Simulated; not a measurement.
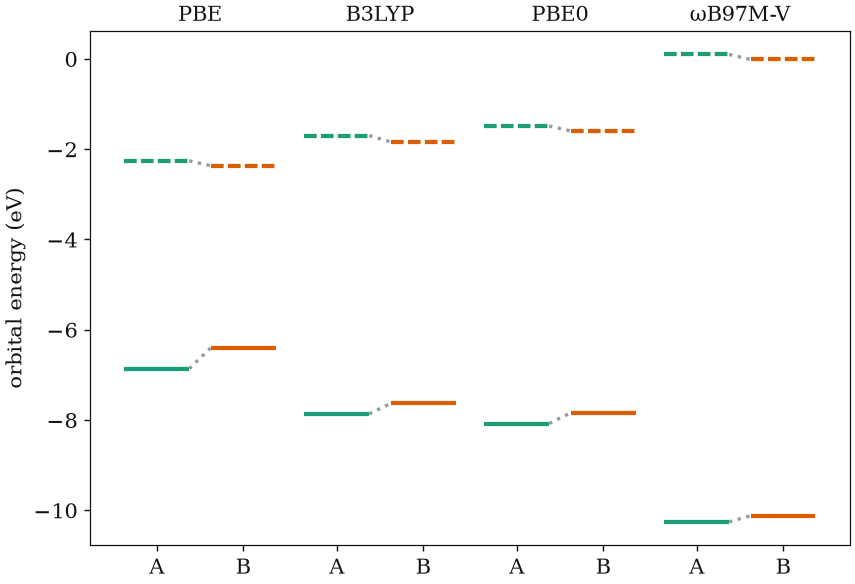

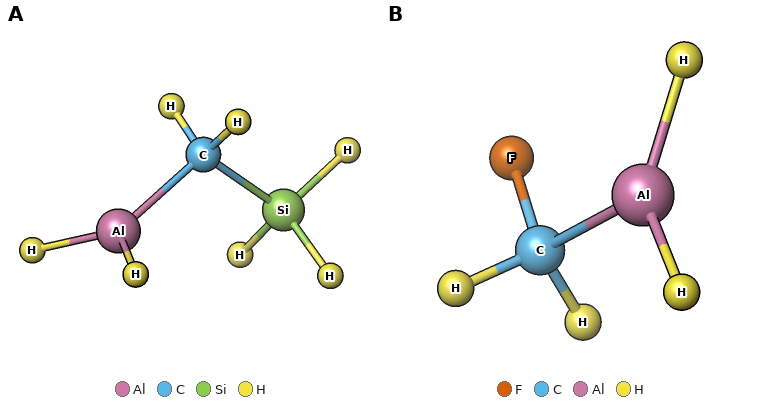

One change: A, CH₇AlSi (SMILES [AlH2][CH2][SiH3]), becomes B, CH₄AlF (SMILES F[CH2][AlH2]). SiH₃ on C is replaced by F. HOMO (solid) and LUMO (dashed) computed in def2-TZVPP at PBE0-D4/def2-TZVP geometries, both minima by their frequencies, gas phase. Empty levels above zero depend strongly on the basis.

> What does the change do to HOMO and LUMO?

PBE: the HOMO rises by 0.46 eV, the LUMO falls by 0.11 eV, and the separation goes from 4.61 to 4.03 eV. B3LYP: the HOMO rises by 0.23 eV, the LUMO falls by 0.14 eV, and the separation goes from 6.17 to 5.80 eV. PBE0: the HOMO rises by 0.24 eV, the LUMO falls by 0.11 eV, and the separation goes from 6.59 to 6.24 eV. ωB97M-V: the HOMO rises by 0.14 eV, the LUMO falls by 0.11 eV, and the separation goes from 10.36 to 10.11 eV.

> Do the functionals agree on the effect?

They agree on the direction for both levels; the HOMO shift lies between 0.14 and 0.46 eV and the LUMO shift between −0.14 and −0.11 eV, while the separations themselves differ by up to 6.1 eV between functionals.
